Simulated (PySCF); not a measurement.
```yaml
atoms:
  - { symbol: La, position_ang: [0.0000, 0.0000, -0.6482] }
  - { symbol: C, position_ang: [1.9684, 0.0000, 0.7047] }
  - { symbol: N, position_ang: [2.9773, 0.0000, 1.2938] }
  - { symbol: C, position_ang: [-1.9684, 0.0000, 0.7047] }
  - { symbol: N, position_ang: [-2.9773, 0.0000, 1.2938] }
```

Core potentials replace the inner electrons of La.

The calculation used RKS PBE0, La def2-SVP with ECP46, C def2-SVP, N def2-SVP; non-relativistic Hamiltonian with scalar-relativistic core potentials where named; density fitting (PySCF).

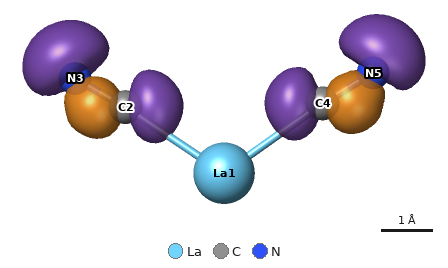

C2LaN2 (charge +1). The HOMO at ±0.15 Å⁻³ᐟ² (orange and purple are the two phases), seen at a tilt.

Where does this orbital lie, and at what energy?

By Hirshfeld shares it lies mainly on N3 (about 30 %), N5 (about 30 %), C4 (about 15 %) and C2 (about 15 %); it is symmetric in the molecular plane (an in-plane orbital: σ, lone-pair or in-plane π type). Its energy is −13.80 eV.

Run time: the PySCF run behind this (5 atoms in its input) took 8.1 s (wall time) on 2 threads of Arm Neoverse V2. The host was shared, so the time is rough.
